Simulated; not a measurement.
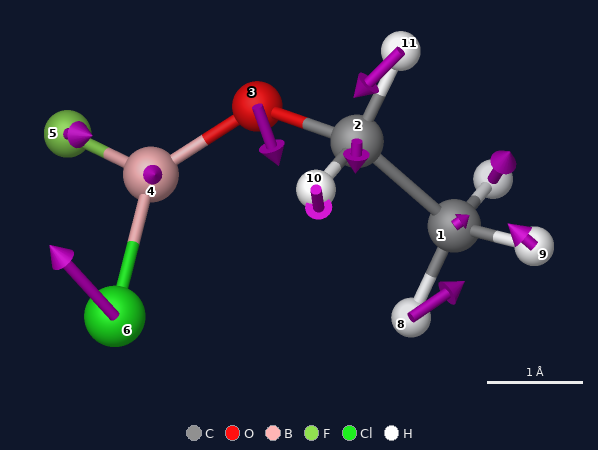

A relaxation of C2H5BClFO. The starting structure is drawn; purple arrows show the displacements, magnified 20 times. The two geometries are superimposed by the best rigid fit.

A ball-and-stick model, seen at a tilt.

The start comes from PBE-D4/def2-SVP.

Method: RKS PBE0-D4/def2-TZVP. Set-up: force threshold 0.005 eV/Å; at most 150 steps.

Which element moves most?

Answer. Chlorine: up to 0.058 Å, against 0.038 Å for hydrogen.

What did the optimiser do to the structure, and how much energy did it gain?

Answer. The largest move after the best rigid fit is that of the Cl atom, 0.058 Å. By element the largest moves are Cl 0.058 Å, H 0.038 Å, O 0.037 Å, F 0.021 Å, C 0.020 Å, B 0.011 Å. Among the contacts that change: C–H 1.109 → 1.092 Å, B–Cl 1.781 → 1.767 Å, B–O 1.345 → 1.333 Å, C–C 1.519 → 1.508 Å. After 7 accepted moves (8 points after the start) the energy has fallen by 0.039 eV. Largest force component: 0.5 eV/Å at the start, 0.003 eV/Å at the end. The line search rejected the trial step at point 3 of the run, counted from 0. The run took about 4 core-minutes on a shared host.
